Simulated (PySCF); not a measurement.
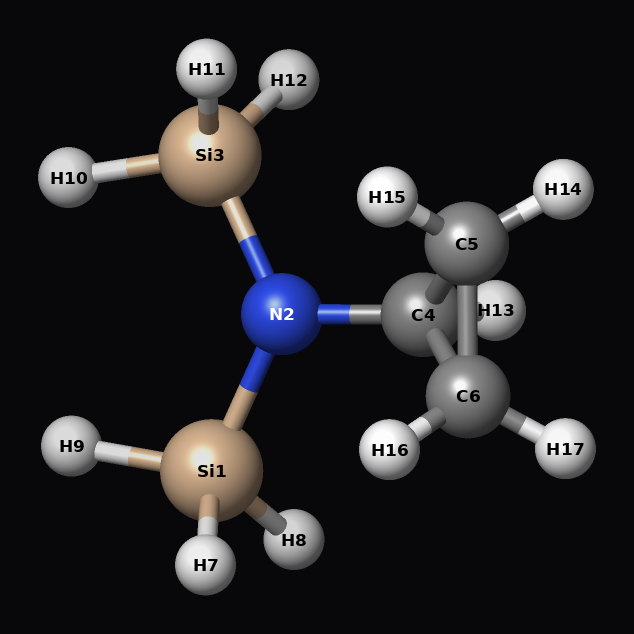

Computed geometry: PBE0-D3(BJ)/def2-SVP optimisation. No frequency run is at hand to confirm it as a minimum. Method: B3LYP/pcJ-1 indirect spin-spin coupling, non-relativistic, gas phase (PySCF 2.14.0). Isotopes: 13C, 1H, 15N, 29Si.

Give the spin–spin coupling constants of these pairs, with the number of bonds between them: Si1/H8, N2/Si3, Si3/H12, N2/H13, Si1/H10, Si1/C5, Si1/H11, N2/H15, Si3/H9, Si3/C6.

| pair | bonds apart | J (Hz) |
| --- | --- | --- |
| Si1, H8 | 1 | −223.1 |
| N2, Si3 | 1 | 13.1 |
| Si3, H12 | 1 | −223.0 |
| N2, H13 | 2 | −2.8 |
| Si1, H10 | 3 | −3.1 |
| Si1, C5 | 3 | −4.2 |
| Si1, H11 | 3 | −4.9 |
| N2, H15 | 3 | −2.9 |
| Si3, H9 | 3 | −3.2 |
| Si3, C6 | 3 | −4.3 |

Time and hardware: the B3LYP/pcJ-1 indirect spin-spin coupling run behind this (17 atoms in its input) took 92 s on one thread (processor not recorded).
